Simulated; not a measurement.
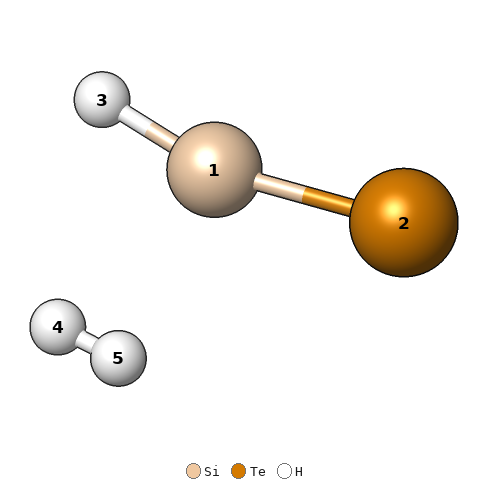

State: charge +1, singlet. The geometry was computed by an optimisation with PBE0-D4/def2-TZVP. No frequency run is at hand to confirm it as a minimum.

Which atoms are bonded, and how long are the bonds?

```json
{"bond": "Si1–Te2", "length (Å)": "2.207"}
{"bond": "Si1–H3", "length (Å)": "1.477"}
{"bond": "H4–H5", "length (Å)": "0.763"}
```

The PBE0-D4/def2-TZVP run behind this (5 atoms in its input) took 21 s (wall time) on 2 threads of Arm Neoverse V1. The host was shared with other jobs. The program was a development build.
